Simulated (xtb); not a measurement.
**Geometry relaxation of B2H2F4 (charge +1) (part 1 of 3)**

System: B2H2F4, charge +1, multiplicity 2.
Method: GFN0-xTB (xtb 6.7.1).

The geometry comes from this level: GFN1-xTB.

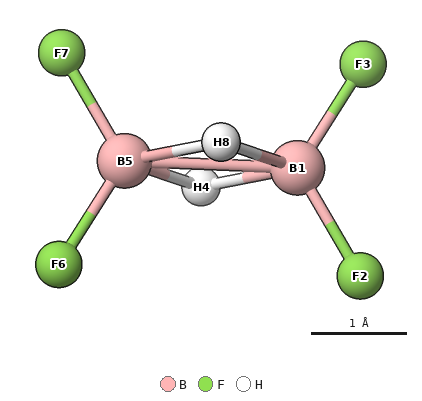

The input geometry (ball-and-stick view, seen at a tilt; atoms are numbered from 1 in the order of the input). Bond lengths as drawn: B–B 1.83 Å, B–F 1.33 Å and B–H 1.35 to 1.37 Å.

**The input (coord)**
```
$coord
     -1.073874664841     -0.294683891874      1.326682225794  b
     -2.451655085044     -2.401048219427      1.419070936026  f
     -1.331274260276      1.401175229626      3.170790361771  f
      1.395317078640     -0.858143530454      0.970034214293  h
      1.074271507327      0.294872864487     -1.326682225794  b
      1.331595513718     -1.400948462491     -3.170884848077  f
      2.451787365873      2.400915938598     -1.419335497684  f
     -1.396167455396      0.857860071535     -0.969675166329  h
$end
```

Hardware: 1 thread of AMD EPYC (Zen 5), 176 GiB of memory available, shared host.

Command:
```bash
xtb coord -o vtight --gfn0 --chrg 1 --uhf 1 > coord.out
```

**Log**
```
* xtb version 6.7.1
   ID    Z sym.   atoms
    1    5 b      1, 5
    2    9 f      2, 3, 6, 7
    3    1 h      4, 8

           -------------------------------------------------
          |                Calculation Setup                |
           -------------------------------------------------

          program call               : xtb coord -o vtight --gfn0 --chrg 1 --uhf 1
          coordinate file            : coord
          omp threads                :                     1

molecular fragmentation (1/2 indicates fragments):
11111112
# atoms in fragment 1/2:     7     1
 fragment masses (1/2) :       98.62        1.01
CMA distance (Bohr)    :   1.924
constraining FC (au)   :  0.0500
########################################################################
[WARNING] Please study the warnings concerning your input carefully
-1- prog_main_parseArguments: The use of '--gfn0' is discouraged, please use '--gfn 0' next time
########################################################################

           -------------------------------------------------
          |                 G F N 0 - x T B                 |
           -------------------------------------------------

      * Hamiltonian:
        H0-scaling (s, p, d)           2.000000    2.486800    2.270000
        zeta-weighting                 1.000000
      * Dispersion:
        s8                             2.850000
        a1                             0.800000
        a2                             4.600000
        s9                             0.000000
      * Repulsion:
        kExp                           1.500000
        rExp                           1.000000
      * Coulomb:
        alpha                          0.000000
        third order                    atomic
        anisotropic                    false
      * Polar bond correction:
        rad-shift                      0.053700
        strength                      -0.012900
        en-exp                         3.484700
        en-scale                       0.509700

          ...................................................
          :                      SETUP                      :
          :.................................................:
          :  # basis functions                  28          :
          :  # atomic orbitals                  28          :
          :  # shells                           16          :
          :  # electrons                        35          :
          :  electronic temp.          300.0000000     K    :
          :  accuracy                    1.0000000          :
          :  -> integral cutoff          0.2500000E+02      :
          :  -> integral neglect         0.1000000E-07      :
          ...................................................
  Checking positiv definite overlap ...  done.

         #    Occupation            Energy/Eh            Energy/eV
      -------------------------------------------------------------
         1        2.0000           -0.8234725             -22.4078
       ...           ...                  ...                  ...
        12        2.0000           -0.4501393             -12.2489
        13        2.0000           -0.4431364             -12.0584
        14        2.0000           -0.4431248             -12.0580
        15        1.9998           -0.4403957             -11.9838
        16        1.9998           -0.4403445             -11.9824
        17        1.9920           -0.4369915             -11.8911
        18        1.0085           -0.4278900             -11.6435 (HOMO)
        19                         -0.1752769              -4.7695 (LUMO)
        20                         -0.0940817              -2.5601
        21                         -0.0631733              -1.7190
        22                         -0.0579970              -1.5782
        23                          0.1151833               3.1343
       ...                                ...                  ...
        28                          0.4279567              11.6453
      -------------------------------------------------------------
                  HL-Gap            0.2526130 Eh            6.8739 eV
             Fermi-level            0.0000000 Eh            0.0000 eV

 EHT (total)                   0 d,  0 h,  0 min,  0.001 sec
 EHT setup                      ...        0 min,  0.000 sec (  3.903%)
 Coordination number            ...        0 min,  0.000 sec (  2.268%)
 EEQ model density              ...        0 min,  0.000 sec (  2.180%)
 D4 Dispersion                  ...        0 min,  0.000 sec (  8.402%)
 Integral evaluation            ...        0 min,  0.000 sec ( 23.545%)
 Cholesky factorization         ...        0 min,  0.000 sec (  1.771%)
 Zeroth order Hamiltonian       ...        0 min,  0.000 sec ( 17.370%)
 Gradient calculation           ...        0 min,  0.000 sec ( 31.685%)

         :::::::::::::::::::::::::::::::::::::::::::::::::::::
         ::                     SUMMARY                     ::
         :::::::::::::::::::::::::::::::::::::::::::::::::::::
         :: total energy             -17.494901329985 Eh    ::
         :: gradient norm              0.079816014352 Eh/a0 ::
         :: HOMO-LUMO gap              6.873949988628 eV    ::
         ::.................................................::
         :: H0 energy                -19.051745543079 Eh    ::
         :: repulsion energy           0.118152473995 Eh    ::
         :: electrostat energy         1.470458393293 Eh    ::
         :: -> Gsolv                   0.000000000000 Eh    ::
         ::    -> Gsasa                0.000000000000 Eh    ::
         ::    -> Gshift               0.000000000000 Eh    ::
         :: dispersion energy         -0.001276350126 Eh    ::
         :: short-range corr.         -0.030490304068 Eh    ::
         :: add. restraining           0.000000000000 Eh    ::
         :: total charge               1.000000000000 e     ::
         :::::::::::::::::::::::::::::::::::::::::::::::::::::

      -----------------------------------------------------------
     |                   =====================                   |
     |                        A N C O P T                        |
     |                   =====================                   |
     |               Approximate Normal Coordinate               |
     |                Rational Function Optimizer                |
      -----------------------------------------------------------
      -----------------------------------------------------------
     |                   =====================                   |
     |                        A N C O P T                        |
     |                   =====================                   |
     |               Approximate Normal Coordinate               |
     |                Rational Function Optimizer                |
      -----------------------------------------------------------

          ...................................................
          :                      SETUP                      :
          :.................................................:
          :   optimization level         verytight          :
          :   max. optcycles                   200          :
          :   ANC micro-cycles                  20          :
          :   degrees of freedom                18          :
          :.................................................:
          :   RF solver                   davidson          :
          :   write xtbopt.log                true          :
          :   linear?                        false          :
          :   energy convergence         0.1000000E-06 Eh   :
          :   grad. convergence          0.2000000E-03 Eh/α :
          :   maxmium RF displ.          1.0000000          :
          :   Hlow (freq-cutoff)         0.1000000E-01      :
          :   Hmax (freq-cutoff)         5.0000000          :
          :   S6 in model hess.         20.0000000          :
          ...................................................

generating ANC from exact Hessian ...
Using Lindh-Hessian (1995)
 Shifting diagonal of input Hessian by    0.0000000000000000
 Lowest  eigenvalues of input Hessian
    0.000000    0.000000    0.000000    0.000000    0.000000    0.000000
    0.012599    0.025226    0.037112    0.066335    0.070910    0.074169
    0.091129    0.095790    0.164908    0.176205    0.348506    0.382095
 Highest eigenvalues
    0.419739    0.445149    1.225560    1.393503    1.748090    1.803179

........................................................................
.............................. CYCLE    1 ..............................
........................................................................
     Diagonalization            ...        0 min,  0.000 sec
 * total energy  :   -17.4949013 Eh     change        0.0000000E+00 Eh
   gradient norm :     0.0798160 Eh/α   predicted     0.0000000E+00 (   0.00%)
   displ. norm   :     0.2896816 α      lambda       -0.1872968E-01
   maximum displ.:     0.1642679 α      in ANC's #13, #5, #6, ...

........................................................................
.............................. CYCLE    2 ..............................
........................................................................
     Diagonalization            ...        0 min,  0.000 sec
 * total energy  :   -17.5135784 Eh     change       -0.1867710E-01 Eh
   gradient norm :     0.1066611 Eh/α   predicted    -0.1015070E-01 ( -45.65%)
   displ. norm   :     0.3081930 α      lambda       -0.2178956E-01
   maximum displ.:     0.1719783 α      in ANC's #6, #5, #13, ...

........................................................................
.............................. CYCLE    3 ..............................
........................................................................
     Diagonalization            ...        0 min,  0.000 sec
 * total energy  :   -17.5379868 Eh     change       -0.2440837E-01 Eh
   gradient norm :     0.1502653 Eh/α   predicted    -0.1192960E-01 ( -51.12%)
   displ. norm   :     0.3354913 α      lambda       -0.3109793E-01
   maximum displ.:     0.1994326 α      in ANC's #6, #5, #13, ...

........................................................................
.............................. CYCLE    4 ..............................
........................................................................
     Diagonalization            ...        0 min,  0.000 sec
 * total energy  :   -17.5672707 Eh     change       -0.2928390E-01 Eh
   gradient norm :     0.1340971 Eh/α   predicted    -0.1729908E-01 ( -40.93%)
   displ. norm   :     0.6026406 α      lambda       -0.5989638E-01
   maximum displ.:     0.3063029 α      in ANC's #13, #6, #16, ...

........................................................................
.............................. CYCLE    5 ..............................
........................................................................
     Diagonalization            ...        0 min,  0.000 sec
 * total energy  :   -17.5873055 Eh     change       -0.2003477E-01 Eh
   gradient norm :     0.0304834 Eh/α   predicted    -0.4082467E-01 ( 103.77%)
   displ. norm   :     0.1379820 α      lambda       -0.3991130E-02
   maximum displ.:     0.1253644 α      in ANC's #10, #13, #16, ...

........................................................................
.............................. CYCLE    6 ..............................
........................................................................
     Diagonalization            ...        0 min,  0.000 sec
 * total energy  :   -17.5902471 Eh     change       -0.2941594E-02 Eh
   gradient norm :     0.0137179 Eh/α   predicted    -0.2033560E-02 ( -30.87%)
   displ. norm   :     0.1428000 α      lambda       -0.1885604E-02
   maximum displ.:     0.1326094 α      in ANC's #10, #6, #5, ...

........................................................................
.............................. CYCLE    7 ..............................
........................................................................
     Diagonalization            ...        0 min,  0.000 sec
 * total energy  :   -17.5912332 Eh     change       -0.9860861E-03 Eh
   gradient norm :     0.0114578 Eh/α   predicted    -0.9620292E-03 (  -2.44%)
   displ. norm   :     0.0511162 α      lambda       -0.3426584E-03
   maximum displ.:     0.0309738 α      in ANC's #10, #6, #5, ...

........................................................................
.............................. CYCLE    8 ..............................
........................................................................
     Diagonalization            ...        0 min,  0.000 sec
 * total energy  :   -17.5915209 Eh     change       -0.2877886E-03 Eh
   gradient norm :     0.0075989 Eh/α   predicted    -0.1717757E-03 ( -40.31%)
   displ. norm   :     0.1119509 α      lambda       -0.5198345E-03
   maximum displ.:     0.0669263 α      in ANC's #10, #5, #13, ...

........................................................................
.............................. CYCLE    9 ..............................
........................................................................
     Diagonalization            ...        0 min,  0.000 sec
 * total energy  :   -17.5918099 Eh     change       -0.2889618E-03 Eh
   gradient norm :     0.0008461 Eh/α   predicted    -0.2631764E-03 (  -8.92%)
   displ. norm   :     0.0292298 α      lambda       -0.1195101E-04
   maximum displ.:     0.0177337 α      in ANC's #10, #5, #13, ...

........................................................................
.............................. CYCLE   10 ..............................
........................................................................
     Diagonalization            ...        0 min,  0.000 sec
 * total energy  :   -17.5918162 Eh     change       -0.6285268E-05 Eh
   gradient norm :     0.0006422 Eh/α   predicted    -0.5976842E-05 (  -4.91%)
   displ. norm   :     0.0061048 α      lambda       -0.1630783E-05
   maximum displ.:     0.0044340 α      in ANC's #10, #13, #16, ...

........................................................................
.............................. CYCLE   11 ..............................
........................................................................
     Diagonalization            ...        0 min,  0.000 sec
 * total energy  :   -17.5918180 Eh     change       -0.1770086E-05 Eh
   gradient norm :     0.0004642 Eh/α   predicted    -0.8171267E-06 ( -53.84%)
   displ. norm   :     0.0063472 α      lambda       -0.1591829E-05
   maximum displ.:     0.0041165 α      in ANC's #12, #10, #5, ...

........................................................................
.............................. CYCLE   12 ..............................
........................................................................
     Diagonalization            ...        0 min,  0.000 sec
 * total energy  :   -17.5918198 Eh     change       -0.1799718E-05 Eh
   gradient norm :     0.0003534 Eh/α   predicted    -0.7973357E-06 ( -55.70%)
   displ. norm   :     0.0103088 α      lambda       -0.1828703E-05
   maximum displ.:     0.0074969 α      in ANC's #12, #5, #10, ...
```

The xtb run behind this (8 atoms in its input) took 0.04 s of wall time on one thread of AMD EPYC 9R45 (Zen 5). The machine was shared, so the time is rough.
